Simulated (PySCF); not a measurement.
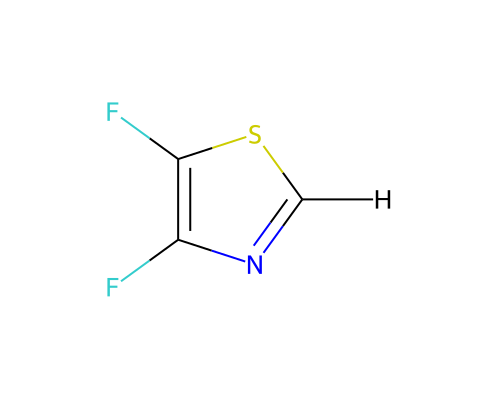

Structural formula above. The geometry was computed by an optimisation with PBE0-D3(BJ)/def2-SVP. No frequency run is at hand to confirm it as a minimum.

Describe the 3D structure.

It has 8 atoms: 3 carbon, 1 hydrogen, 2 fluorine, 1 nitrogen and 1 sulfur (C3HF2NS). Its SMILES string is `Fc1ncsc1F`. Independent rings (smallest set): 1 of 5 members, 1 of them aromatic. Among its groups: C–F bond. This geometry has Cs symmetry. All atoms lie on one plane. Coordination: 3 C trigonal planar; 1 N bent; 1 S bent.

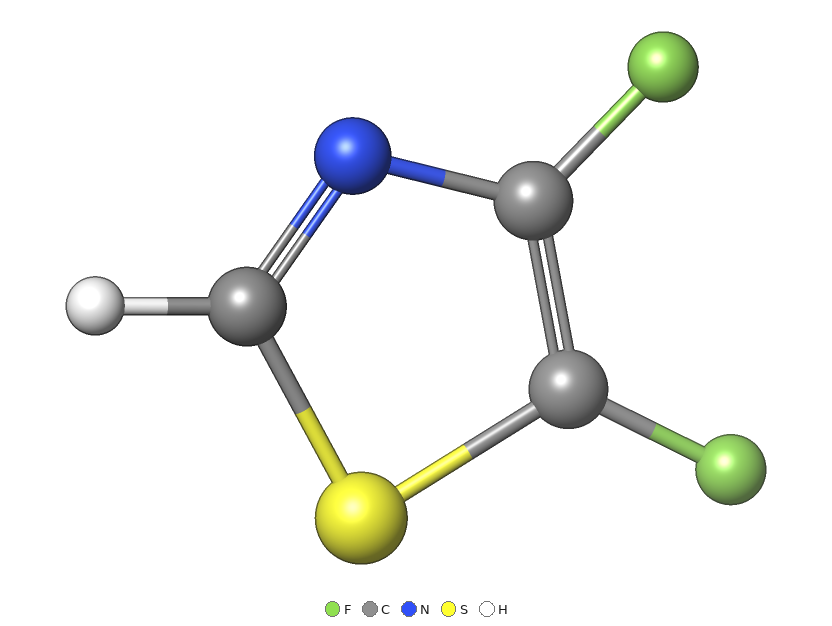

Time and hardware: the PBE0-D3(BJ)/def2-SVP geometry optimisation behind this (8 atoms in its input) needed 36 s of wall time on one thread (processor not recorded).
